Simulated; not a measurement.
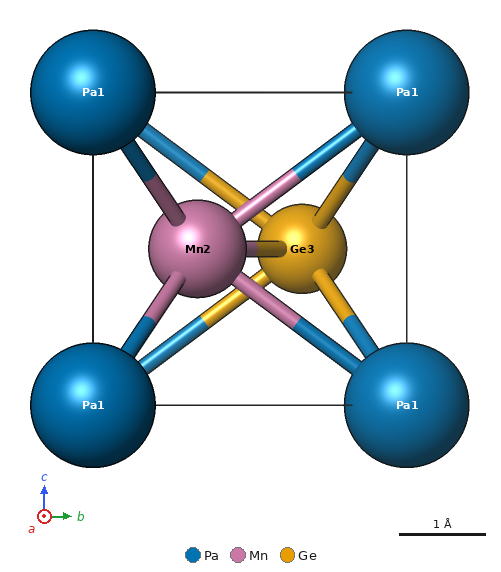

A crystal of PaMnGe (built on the BaPtSb type) (coarse preliminary run), before the relaxation. Style: ball-and-stick. Shown: the cell of the calculation, along the a axis.

Case: volume 19.272 Å^3/atom.

Level of theory: DFT LDA, scalar-relativistic, plane waves, PAW.

Input file:
```yaml
crystal:
  lattice:
    - [4.259917519, 0.0, 0.0]
    - [-2.1299587595, 3.6891967895, 0.0]
    - [0.0, 0.0, 3.6788177123]
  atoms:
    - { symbol: Pa, position: [0.0, 0.0, 0.0], spin: -0.38 }
    - { symbol: Mn, position: [0.6666666667, 0.3333333333, 0.5], spin: 2.41 }
    - { symbol: Ge, position: [0.3333333333, 0.6666666667, 0.5] }
basis:
  ecutwfc: 420
  ecutrho_ratio: 4
kpoints:
  mp_grid: { grid: [6, 6, 4] }
hamiltonian:
  xc: lda
scf:
  occupations: { method: gaussian, width: 0.05 }
output:
  forces: true
  stress: true
  eigenvalues: true
  populations: true
magnetization:
  spin_polarized: true
relax:
  f_tol: 0.04
  max_steps: 40
  cell: { stress_tol: 0.4, fix: [volume] }
```

Q: Predict the outcome.

A: The atoms keep their places relative to the cell (all moves are under 0.005 Å). The drawn cell changes at constant volume: a = b 4.260 → 4.278 Å (+0.4 %), c 3.679 → 3.647 Å (−0.9 %). Near-neighbour distances that change, for instance: Mn2–Ge3 2.459 → 2.470 Å. The space group stays P-6m2 (No. 187). The energy falls by 1.0 meV per atom in 1 accepted move (2 points after the start). All forces vanish by symmetry, so only the cell relaxes. The pressure goes from −11.14 to −11.30 GPa. At 1 point the geometry stayed and the basis and grid were re-selected for the new cell (energy shift of less than 0.05 meV per atom at most each time). The run took about 60 core-seconds on a shared host.

Step by step:

```json
{"step": "0", "E − E(0), meV/atom": "0.00", "pressure, GPa": "-11.14", "note": ""}
{"step": "1", "E − E(0), meV/atom": "-0.96", "pressure, GPa": "-11.30", "note": ""}
{"step": "2", "E − E(0), meV/atom": "-0.96", "pressure, GPa": "-11.30", "note": "same geometry, new basis"}
```

Final geometry:

```
Pa Mn Ge
1.0
     4.27838    0.00000    0.00000
    -2.13919    3.70519    0.00000
     0.00000    0.00000    3.64713
Pa Mn Ge
1 1 1
Direct
  0.00000 0.00000 0.00000
  0.66667 0.33333 0.50000
  0.33333 0.66667 0.50000
```

After the run, drawn alike:

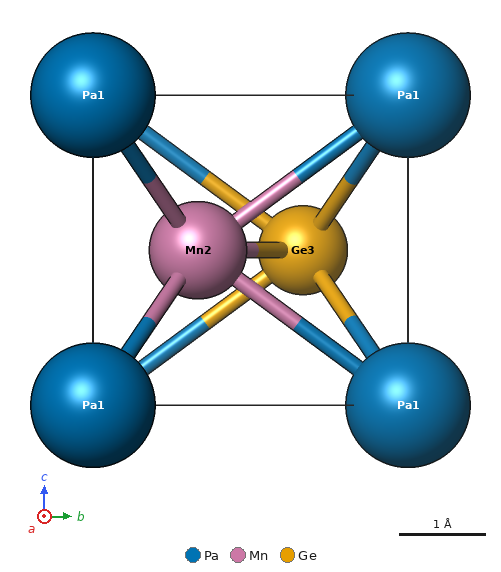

Limits of the set-up: the k-point mesh is coarse for a cell with partly filled bands.
